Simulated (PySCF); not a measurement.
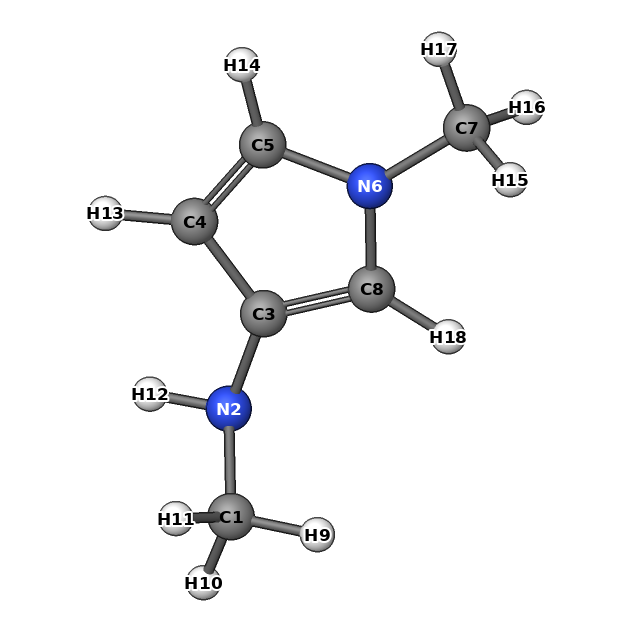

The questions are on isotropic NMR shieldings of the N atoms. Geometry: an image of a reaction path computed with GFN2-xTB, not a minimum. Level of theory: GIAO PBE0/pcSseg-1 NMR shielding, non-relativistic, gas phase (PySCF 2.14.0).

Give the isotropic NMR shieldings of the N atoms atom by atom.

```csv
atom,σ (ppm)
N2,213.9
N6,101.0
```

The PBE0/pcSseg-1 NMR shielding run behind this (18 atoms in its input) took 69 s (wall time) on one thread (processor not recorded).
